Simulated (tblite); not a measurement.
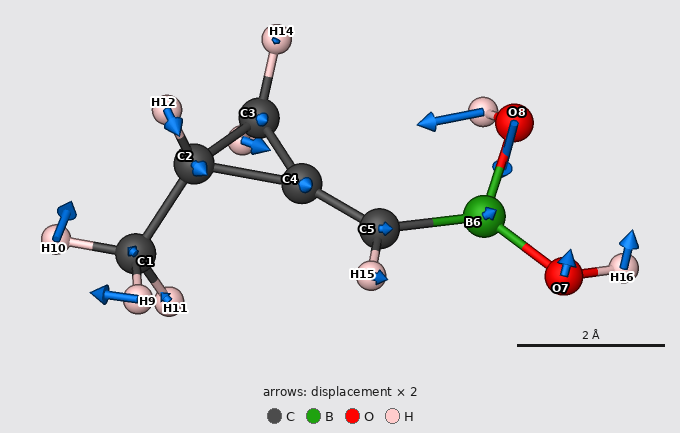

This is a relaxation of C5H9BO2. The starting structure is drawn; blue arrows show the displacements, 2 times their true length. The two geometries are superimposed by the best rigid fit.

The picture is a ball-and-stick view, seen at a tilt.

Method: GFN2-xTB geometry optimisation, gas phase in tblite 0.8.0. 

What did the optimiser do to the structure, and how much energy did it gain?

Over 92 geometry steps the energy falls by 122.7 kJ/mol. The atom that moves furthest after the best rigid fit is an O atom (0.58 Å). Largest moves by element: O 0.58 Å, H 0.49 Å, C 0.16 Å, B 0.11 Å. Some distances before and after: B–O 1.480 → 1.350 Å, B–O 1.468 → 1.364 Å, C–H 1.127 → 1.085 Å, H–O 0.994 → 0.958 Å. Bond angles that change, for instance: C–C–C 111.9° → 120.3°, C–C–H 114.1° → 119.4°, C–C–H 118.8° → 113.8°. Among other motions, torsion angles change about B–O by about 60°, B–O by about 20°.

Cost: the GFN2-xTB geometry optimisation behind this (17 atoms in its input) took 0.87 s on one thread of Arm Neoverse N1, with a peak memory of 0.18 GiB. The host was shared with other jobs.
